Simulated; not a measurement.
## From contact to tunnelling in a linear C chain

Wanted: the passage from contact to tunnelling in a linear C chain.

Method: DFT PBEsol, plane waves, PAW; relaxation of a chain's period, in the first sound run; inputs show where later runs differ.

### 1. The structure

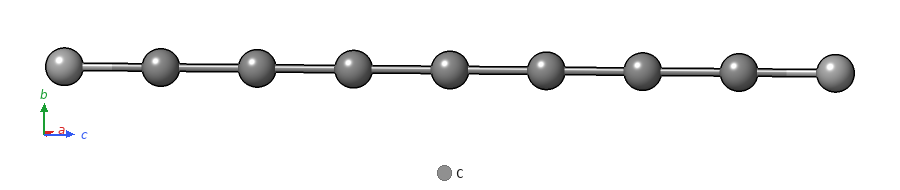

The starting structure, seen from the side, with the c axis across the page (carbon grey). 1×1×6 cells are drawn. Some periodic images of atoms are drawn too.

The cell holds 1 atom: 1 C. Cell: a = 7.500 Å, b = 7.500 Å, c = 1.414 Å, α = 90.0°, β = 90.0°, γ = 90.0°. Vacuum lies along a and b. The structure's axis is c.

### 2. The relaxed wire

Band widths follow the bond lengths, so the chain is relaxed first. The atoms and the third cell vector are free; the box across stays fixed as vacuum. Moments are seeded so that a magnetic state can form if it lies lower. A Fermi-Dirac smearing is set since the result may be a metal. The pressure printed is a third of the stress's trace over the whole box, vacuum included; only the stress along the axis is relaxed.

File input.yaml:

```yaml
crystal:
  lattice:
    - [7.5, 0.0, 0.0]
    - [0.0, 7.5, 0.0]
    - [0.0, 0.0, 1.4136]
  atoms:
    - { symbol: C, position: [0.5, 0.5, 0.0], spin: 0.3 }
magnetization:
  spin_polarized: true
kpoints:
  mp_grid: { grid: [1, 1, 57] }
scf:
  occupations: { method: fermi_dirac, width: 0.05 }
hamiltonian:
  xc: pbesol
relax:
  cell: { fix: [a, b, alpha, beta, gamma] }
  max_steps: 60
```

Started as:

```console
$ dft run input.yaml --threads 4 --pin off --max-ram 8192MiB --backend cpu --events-out ev --progress --plain --runs-dir out
```

Numbers of over 12 decimals in the logs are rounded to 6 here.

Log:

```text
Engine: dft, x86_64-unknown-linux-gnu
Pseudopotentials: kind: paw
Pseudopotential: C, paw, valence charge 4, recommended cutoff 420 eV (normal), C.paw
Functional definition: PBEsol
  exchange = pbesol_x
  correlation = pbesol_c
Crystal: 1 atoms, lattice volume = 79.515 Å³
Basis set: ecut = 420 eV, 1581 PW (Γ), exchange–correlation on 108×108×20 points (8 copies of the dense FFT grid, shifted against one another)
Bands: 7, of which v1, the nominal top of the filled ones, is band 2 counted from 1 (1 counted from 0)
Symmetry: 16 space group operations
Space group: P4/mmm (ITA 123), of the structure as read, at distance tolerance 4.3e-5 Å
Magnetic group: BNS 123.339 (UNI 999), of the structure as read, at distance tolerance 4.3e-5 Å
k-points: 29 of 57
Non-local potential: C, projectors of the file, l = 0: 2, l = 1: 2, l = 2: 1
PAW form: soft (Blöchl's): semilocal exchange-correlation on the pseudo side does not see the compensation charge
PAW frozen core: C, regenerated for the run's functional, and the local potential with it (the file was generated under x = pbe(κ = 0.804, μ = 0.219515), c = pbe(β = 0.066725))
PAW one-centre angular grid: C, 110 points (default); XC on 64 Gauss nodes
Initial density: superposition of atomic densities (neutral atoms: chi_scale 0, normalization atom)
Starting moments: Σ|m| = 0.3 μB on 1 of 1 site
Initial wavefunctions: pseudopotential atomic-orbital guess
Functional: x = pbesol(κ = 0.804, μ = 0.123457), c = pbesol(β = 0.046)
SCF iter   1: F=—  HF=-245.303968 eV  |F-HF|=—  |Δ(HF+E_count)|=         —  Δρ=1.98e-2 (↑1.34e-2 ↓1.98e-2)  dr2=7.07e-1  dr2_m=2.92e-2  M=0.042 μB ∫|m|=0.043 μB  β_m=0.30  ethr=3.10e-3  ⟨swp⟩=6.2  Hψ=3245  notcnv=0
preconditioner: auto → none  [insulator: Δε(μ)=0.439 eV  Ē_g=16.342 eV  σ=0.050 eV  W_gap=0.55  n_scr=8 (ndim 8)  ℏωp=7.3 eV  f_vac=0.680  D(μ)=0.41/eV (n_scr^D=4)  ε∞_Penn≈1.2]
SCF iter   2: F=—  HF=-245.113319 eV  |F-HF|=—  |Δ(HF+E_count)|=   1.91e-1  Δρ=1.21e-2 (↑8.38e-3 ↓1.21e-2)  dr2=2.08e-1  dr2_m=1.57e-2  M=0.036 μB ∫|m|=0.037 μB  β_m=0.30  ethr=3.10e-3  ⟨swp⟩=3.0  Hψ=1189  notcnv=0  defer=28
SCF iter   3: F=—  HF=-245.048878 eV  |F-HF|=—  |Δ(HF+E_count)|=   6.44e-2  Δρ=4.50e-3 (↑4.50e-3 ↓3.71e-3)  dr2=7.75e-3  dr2_m=7.97e-3  M=0.034 μB ∫|m|=0.035 μB  β_m=0.30  ethr=3.10e-3  ⟨swp⟩=2.1  Hψ=725  notcnv=0  defer=28
SCF iter   4: F=—  HF=-245.051986 eV  |F-HF|=—  |Δ(HF+E_count)|=   3.11e-3  Δρ=2.56e-3 (↑2.19e-3 ↓2.56e-3)  dr2=3.38e-4  dr2_m=4.06e-3  M=0.032 μB ∫|m|=0.033 μB  β_m=0.30  ethr=1.94e-4  ⟨swp⟩=2.7  Hψ=701  notcnv=0  defer=42
SCF iter   5: F=—  HF=-245.053623 eV  |F-HF|=—  |Δ(HF+E_count)|=   1.64e-3  Δρ=1.75e-3 (↑1.75e-3 ↓1.73e-3)  dr2=5.65e-6  dr2_m=2.20e-3  M=0.030 μB ∫|m|=0.030 μB  β_m=0.30  ethr=8.45e-6  ⟨swp⟩=2.5  Hψ=585  notcnv=0  defer=42
SCF iter   6: F=—  HF=-245.054572 eV  |F-HF|=—  |Δ(HF+E_count)|=   9.49e-4  Δρ=1.31e-3 (↑1.30e-3 ↓1.31e-3)  dr2=5.00e-7  dr2_m=1.24e-3  M=0.026 μB ∫|m|=0.026 μB  β_m=0.30  ethr=1.41e-7  ⟨swp⟩=2.1  Hψ=721  notcnv=0  defer=40
SCF iter   7: F=—  HF=-245.055103 eV  |F-HF|=—  |Δ(HF+E_count)|=   5.31e-4  Δρ=1.01e-3 (↑1.01e-3 ↓1.00e-3)  dr2=1.68e-9  dr2_m=7.36e-4  M=0.023 μB ∫|m|=0.023 μB  β_m=0.30  ethr=1.25e-8  ⟨swp⟩=2.5  Hψ=535  notcnv=0  defer=40
Mixer restart at iter 7: flushing history
spin-set hold released at iteration 7 (site moments contracting): the magnetisation degrees of freedom join the quasi-Newton model from the next iteration; the mixer history was flushed
SCF iter   8: F=—  HF=-245.055421 eV  |F-HF|=—  |Δ(HF+E_count)|=   3.18e-4  Δρ=7.88e-4 (↑7.88e-4 ↓7.88e-4)  dr2=9.06e-10  dr2_m=4.52e-4  M=0.020 μB ∫|m|=0.020 μB  β_m=0.60  ethr=4.21e-11  ⟨swp⟩=3.7  Hψ=689  notcnv=0  defer=40
SCF iter   9: F=—  HF=-245.055976 eV  |F-HF|=—  |Δ(HF+E_count)|=   5.55e-4  Δρ=1.75e-4 (↑1.75e-4 ↓1.75e-4)  dr2=3.49e-11  dr2_m=2.22e-5  M=0.006 μB ∫|m|=0.006 μB  β_m=0.82  ethr=2.26e-11  ⟨swp⟩=4.1  Hψ=740  notcnv=0  defer=41
SCF iter  10: F=—  HF=-245.056013 eV  |F-HF|=—  |Δ(HF+E_count)|=   3.71e-5  Δρ=2.95e-5 (↑2.95e-5 ↓2.95e-5)  dr2=1.86e-11  dr2_m=6.34e-7  M=0.001 μB ∫|m|=0.001 μB  β_m=0.91  ethr=1.00e-12  ⟨swp⟩=4.8  Hψ=804  notcnv=0  defer=41
SCF iter  11: F=—  HF=-245.056014 eV  |F-HF|=—  |Δ(HF+E_count)|=   8.62e-7  Δρ=2.96e-6 (↑2.96e-6 ↓2.87e-6)  dr2=1.47e-11  dr2_m=6.19e-9  M=-0.000 μB ∫|m|=0.000 μB  β_m=0.96  ethr=1.00e-12  ⟨swp⟩=4.2  Hψ=936  notcnv=0
SCF iter  12: F=—  HF=-245.056014 eV  |F-HF|=—  |Δ(HF+E_count)|=   8.57e-9  Δρ=3.77e-7 (↑3.77e-7 ↓3.14e-7)  dr2=1.25e-11  dr2_m=8.55e-11  M=0.000 μB ∫|m|=0.000 μB  β_m=0.84  ethr=1.00e-12  ⟨swp⟩=3.0  Hψ=797  notcnv=0
SCF iter  13: F=-245.056014 eV  HF=-245.056014 eV  |F-HF|=1.76e-12  |Δ(HF+E_count)|=  1.56e-10  Δρ=7.40e-8 (↑5.27e-8 ↓7.40e-8)  dr2=1.64e-12  dr2_m=2.73e-12  M=0.000 μB ∫|m|=0.000 μB  ethr=1.00e-12  ⟨swp⟩=2.0  Hψ=680  notcnv=0
WARN: the starting moments were not kept: the SCF closed with an absolute magnetisation of 2.3e-6 μB, where they sum to 0.3 μB in size (1 site). That is at most 0.1 of that sum. Measured as dr2_m measures the in/out step, that magnetisation stands 2.7e-12 eV from none, at or under the dr2_threshold of 1.0e-7 eV: it is no larger than a step whose dr2_m would equal this threshold. The system may hold no moment; this SC [...]
SCF 1 converged in 13 iterations: F = -245.056014 eV  dr2 = 1.64e-12
  greatest PAW one-centre occupation: 0.627 electrons in one spin orbital (limit 2), on the C atom at site 0 (counted from 0), in its partial waves of l = 0
relax step   1: F+E_penalty+E_count = -245.05601353 eV  Δ(F+E_penalty+E_count) = +0.000e0 eV  max|allowed force component| = 0.000e0 eV/Å  Δτ_max = 0.0000 Å  P = -6.720 GPa  Ω = 79.515 Å³  fix = [a, b, alpha, beta, gamma]  reactions: a +0.017, b +0.017 GPa  (13 SCF iters, dr2 threshold 1.00e-7 eV, accepted)
Crystal: 1 atoms, lattice volume = 75.639 Å³
Basis set: ecut = 420 eV, 1501 PW (Γ), exchange–correlation on 108×108×20 points (8 copies of the dense FFT grid, shifted against one another)
Initial density: handed on by an earlier stage of this run
Starting moments: Σ|m| = 0.3 μB on 1 of 1 site; this step starts from the density that it was given
Initial wavefunctions: those handed on with the density
iter 1 solved again at ethr=1.73e-3 eV; its pass at ethr=3.10e-3 eV (dr2=6.94e-2 eV) is discarded
SCF iter   1: F=—  HF=-245.479981 eV  |F-HF|=—  |Δ(HF+E_count)|=         —  Δρ=4.93e-3 (↑4.48e-3 ↓4.93e-3)  dr2=7.05e-2  dr2_m=8.19e-5  M=0.005 μB ∫|m|=0.005 μB  β_m=0.30  ethr=1.73e-3  ⟨swp⟩=1.0  Hψ=4200  notcnv=0
[...]
iter 6 did not close the SCF: its close was put off for a magnetic moment that had not settled (scf_convergence_deferred on its scf_iter line)
SCF iter   6: F=-245.587256 eV  HF=-245.587256 eV  |F-HF|=1.23e-8  |Δ(HF+E_count)|=   4.44e-7  Δρ=4.84e-6 (↑4.84e-6 ↓4.68e-6)  dr2=1.13e-9  dr2_m=1.43e-8  M=0.000 μB ∫|m|=0.000 μB  β_m=0.96  ethr=2.60e-10  ⟨swp⟩=3.9  Hψ=922  notcnv=0
iter 7 did not close the SCF: its close was put off for a magnetic moment that had not settled (scf_convergence_deferred on its scf_iter line)
SCF iter   7: F=-245.587256 eV  HF=-245.587256 eV  |F-HF|=1.92e-11  |Δ(HF+E_count)|=   2.43e-8  Δρ=2.29e-7 (↑2.22e-7 ↓2.29e-7)  dr2=5.71e-11  dr2_m=1.28e-11  M=-0.000 μB ∫|m|=0.000 μB  β_m=0.95  ethr=2.83e-11  ⟨swp⟩=1.3  Hψ=1150  notcnv=0
SCF iter   8: F=-245.587256 eV  HF=-245.587256 eV  |F-HF|=5.68e-14  |Δ(HF+E_count)|=  2.67e-12  Δρ=1.69e-8 (↑1.66e-8 ↓1.69e-8)  dr2=1.53e-13  dr2_m=1.57e-13  M=0.000 μB ∫|m|=0.000 μB  ethr=1.43e-12  ⟨swp⟩=1.0  Hψ=1050  notcnv=0
the starting moments were not kept: the SCF closed with an absolute magnetisation of 1.6e-7 μB, where they sum to 0.3 μB in size (1 site). That is at most 0.1 of that sum. Measured as dr2_m measures the in/out step, that magnetisation stands 1.8e-14 eV from none, at or under the dr2_threshold of 1.0e-7 eV: it is no larger than a step whose dr2_m would equal this threshold.
SCF 3 converged in 8 iterations: F = -245.587256 eV  dr2 = 1.53e-13
  greatest PAW one-centre occupation: 0.696 electrons in one spin orbital (limit 2), on the C atom at site 0 (counted from 0), in its partial waves of l = 0
relax step   3: F+E_penalty+E_count = -245.58725585 eV  Δ(F+E_penalty+E_count) = -1.375e-1 eV  max|allowed force component| = 0.000e0 eV/Å  Δτ_max = 0.0000 Å  P = +0.428 GPa  Ω = 71.762 Å³  energy of the carried Pulay correction = +2.367e-3 eV  fix = [a, b, alpha, beta, gamma]  reactions: a +0.032, b +0.032 GPa  (8 SCF iters, dr2 threshold 1.00e-7 eV, accepted)
[...]
relax step   4: F+E_penalty+E_count = -245.58832128 eV  Δ(F+E_penalty+E_count) = -1.065e-3 eV  max|allowed force component| = 0.000e0 eV/Å  Δτ_max = 0.0000 Å  P = +0.010 GPa  Ω = 72.081 Å³  energy of the carried Pulay correction = +2.263e-3 eV  fix = [a, b, alpha, beta, gamma]  reactions: a +0.032, b +0.032 GPa  (7 SCF iters, dr2 threshold 1.00e-7 eV, accepted)
[...]
relax step   5: F+E_penalty+E_count = -245.58694512 eV  Δ(F+E_penalty+E_count) = +1.376e-3 eV  max|allowed force component| = 0.000e0 eV/Å  Δτ_max = 0.0000 Å  P = -0.014 GPa  Ω = 72.081 Å³  fix = [a, b, alpha, beta, gamma]  reactions: a +0.012, b +0.012 GPa  stress off target by 6.72e-2 GPa on what of the cell is left free  SCF on the basis re-selected at this cell (its energy is not comparable with the rows above)  (5 SCF iters)
[...]
relax step   6: F+E_penalty+E_count = -245.58695515 eV  Δ(F+E_penalty+E_count) = -1.003e-5 eV  max|allowed force component| = 0.000e0 eV/Å  Δτ_max = 0.0000 Å  P = +0.008 GPa  Ω = 72.064 Å³  energy of the carried Pulay correction = +6.409e-6 eV  fix = [a, b, alpha, beta, gamma]  reactions: a +0.012, b +0.012 GPa  (6 SCF iters, dr2 threshold 1.13e-8 eV, accepted)
iter 1 solved again at ethr=6.42e-8 eV; its pass at ethr=3.10e-3 eV (dr2=2.57e-6 eV) is discarded
SCF iter   1: F=—  HF=-245.586953 eV  |F-HF|=—  |Δ(HF+E_count)|=         —  Δρ=2.78e-7 (↑2.75e-7 ↓2.78e-7)  dr2=1.81e-11  dr2_m=1.57e-13  M=0.000 μB ∫|m|=0.000 μB  β_m=0.30  ethr=6.42e-8  ⟨swp⟩=3.3  Hψ=4461  notcnv=0
eigensolver tolerance schedule: the retry pair's looser diagonalisation over-reported the residual by 142147.79 of it (diagonalisation noise at an unbounded share of the residual, at the tolerance the schedule requests for it); recorded, not acted on — ethr = c·dr2/N_el stays at c = 1.0e-1
preconditioner: auto → none  [insulator: Δε(μ)=0.744 eV  Ē_g=19.241 eV  σ=0.050 eV  W_gap=0.75  n_scr=12 (ndim 8)  ℏωp=8.7 eV  f_vac=0.734  D(μ)=0.53/eV (n_scr^D=4)  ε∞_Penn≈1.2]
SCF iter   2: F=—  HF=-245.586953 eV  |F-HF|=—  |Δ(HF+E_count)|=   2.26e-9  Δρ=1.87e-7 (↑1.86e-7 ↓1.87e-7)  dr2=8.00e-12  dr2_m=7.50e-14  M=0.000 μB ∫|m|=0.000 μB  β_m=0.52  ethr=1.00e-12  ⟨swp⟩=3.6  Hψ=1528  notcnv=0
SCF iter   3: F=-245.586953 eV  HF=-245.586953 eV  |F-HF|=6.25e-12  |Δ(HF+E_count)|=  5.59e-11  Δρ=5.47e-8 (↑5.26e-8 ↓5.47e-8)  dr2=9.90e-13  dr2_m=2.32e-14  M=0.000 μB ∫|m|=0.000 μB  ethr=1.00e-12  ⟨swp⟩=3.8  Hψ=1299  notcnv=0
the starting moments were not kept: the SCF closed with an absolute magnetisation of 2.0e-7 μB, where they sum to 0.3 μB in size (1 site). That is at most 0.1 of that sum. Measured as dr2_m measures the in/out step, that magnetisation stands 2.3e-14 eV from none, at or under the dr2_threshold of 1.0e-11 eV: it is no larger than a step whose dr2_m would equal this threshold.
SCF 7 converged in 3 iterations: F = -245.586953 eV  dr2 = 9.90e-13
relax step   7: F+E_penalty+E_count = -245.58695265 eV  Δ(F+E_penalty+E_count) = +2.508e-6 eV  max|allowed force component| = 0.000e0 eV/Å  Δτ_max = 0.0000 Å  P = +0.008 GPa  Ω = 72.064 Å³  fix = [a, b, alpha, beta, gamma]  reactions: a +0.012, b +0.012 GPa  stress off target by 8.52e-4 GPa on what of the cell is left free  SCF on the basis re-selected at this cell (its energy is not comparable with the rows above)  (3 SCF iters)
basis re-selected at this cell: Δ(F+E_penalty+E_count) = +2.508e-6 eV, ΔP = +0.000 GPa vs the last step (what re-selecting the basis moved, of the pressure what is left beyond the Pulay correction that the steps carried, after the strain that the cell walked since its last selection, with what the two solves' SCF thresholds leave and, on support functions, any second-order correction that the steps lacked; it is no measure of the basis error at this ecutwfc). This SCF's stress stands 8.52e-4 GPa from its target on what of the cell is left free (relax.cell.stress_tol is 5.00e-2 GPa) and its largest allowed force component is 0.00e0 eV/Å (relax.f_tol is 1.00e-2 eV/Å): [rest of the remark cut]
SCF converged after 3 iterations
Magnetization: 0.0000 μB (2.0000 up, 2.0000 down)
Absolute magnetization: 0.0000 μB (∫|ρ↑−ρ↓|, with the PAW one-centre terms)
Spin contamination: 0.0000 ħ² per cell (⟨S²⟩ above its minimum at these occupations)
Per-site moments (μB) at R_I (Å): [(5.918227340469377e-8, 0.528466)]
Free energy (F): -245.586953 eV
Harris-Foulkes:  -245.586953 eV  (|F-HF|=6.25e-12)
Internal energy: -245.583006 eV  (E = F + TS)
E sigma→0 (E₀):  -245.584979 eV
Entropy (-TS):   -0.003946 eV (-3.946 meV/atom)
Fermi energy:    -3.962766 eV
--- Per-component energies (eV) ---
  E_band       = -48.283967
  E_kinetic    = 88.336037
  E_local      = -462.643662  (includes V_loc(G=0)·N_el)
  E_nonlocal   = 28.033518
  E_hartree    = 181.077484
  E_xc         = -46.126360
  E_vxc        = -57.143164  (∫ρ·V_xc dr)
  E_paw        = -95.550897  (= ΣΔE_a)
  E_vpaw       = -7.021661  (= ΣTr[D̂ρ^β])
  E_aug_tail   = 0.000009  (compensation charges beyond the density's cutoff)
  E_ewald      = 61.269765
  E_core_change = 0.021101  (= ΣΔE_core)
  E_smearing   = -0.003946  (= −TS)
  E_closure    = -0.000000  (closes the sum)
  Σ components = -245.586953   (vs F -245.586953, Δ=0.00e0)
--- Forces (eV/Å), atoms counted from 1 ---
  atom   1  C      0.00000000     0.00000000     0.00000000
  max |Σ_I F_I| component: 3.16e-30 eV/Å
--- Stress (GPa, compression-positive) ---
        0.012172       0.000000       0.000000
        0.000000       0.012172       0.000000
        0.000000       0.000000      -0.000852
  P = ⅓ Tr σ = 0.0078 GPa (0.078 kbar)
--- Relaxed structure (5 steps of the walk, 5 accepted, 2 SCFs on fresh bases) ---
  F+E_penalty+E_count = -245.58695265 eV   max|allowed force component| = 0.000e0 eV/Å   (the final SCF, on the basis selected at the relaxed cell)
  cell:  # Å, volume = 72.0635 Å³
    - [7.5, 0.0, 0.0]
    - [0.0, 7.5, 0.0]
    - [0.0, 0.0, 1.281130]
  atoms:
    - { symbol: C, position: [0.5, 0.5, 0.0] }
```

Wall time 9.1 s (4 threads of AMD EPYC 9R14 (Zen 4), shared host); peak memory 0.43 GiB; 12 s of CPU time.

The steps of the relaxation:

```
step  energy less that of the first step (eV)  largest force component (eV/Å)  pressure (GPa)  volume (Å³)
   1                                   0.0000                          0.0000           -6.72        79.52
   2                                  -0.3937                          0.0000           -3.86        75.64
   3                                  -0.5312                          0.0000            0.43        71.76
   4                                  -0.5323                          0.0000            0.01        72.08
  5*                                  -0.5309                          0.0000           -0.01        72.08
   6                                  -0.5309                          0.0000            0.01        72.06
  7*                                  -0.5309                          0.0000            0.01        72.06
```

Relaxation steps marked * repeat the geometry before them on a plane-wave basis chosen anew for their cell, so energy and pressure can jump there.

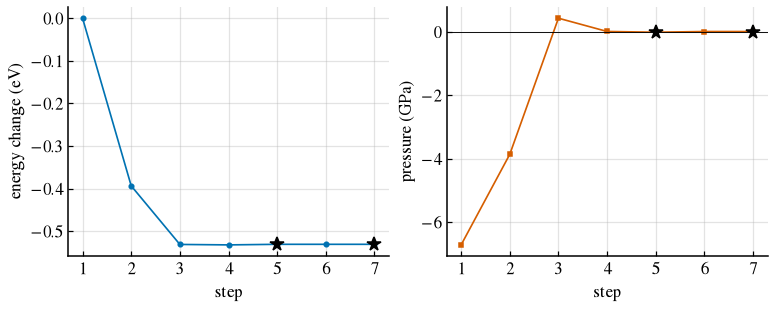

Energy and pressure along the relaxation. Stars mark steps on a basis chosen anew.

```
cell as run  before  after  change
      c (Å)   1.414  1.281  -9.4 %
```

The relaxed structure:

```cif
data_structure
_symmetry_space_group_name_H-M 'P 1'
_symmetry_Int_Tables_number 1
_cell_length_a 7.5000
_cell_length_b 7.5000
_cell_length_c 1.2811
_cell_angle_alpha 90.000
_cell_angle_beta 90.000
_cell_angle_gamma 90.000
_cell_volume 72.06
loop_
_atom_site_label
_atom_site_type_symbol
_atom_site_fract_x
_atom_site_fract_y
_atom_site_fract_z
_atom_site_occupancy
C1 C 0.50000 0.50000 0.00000 1
```

This step gave:

- energy at zero smearing: -245.5850 eV
- cell length along the wire: 1.281 Å

The cell's length comes to 1.281 Å with no moment.

(Continued in part 2 of 4.)

[Logs are printed without paths, hosts, clocks, repeated set-up lines and the standing remarks that a program may print on its own settings, such as how far it seeks lower states.]

[Hosts, paths, dates, database ids (printed as entryN), source tags and the programs' standing remarks are cut or masked in the printed files.]
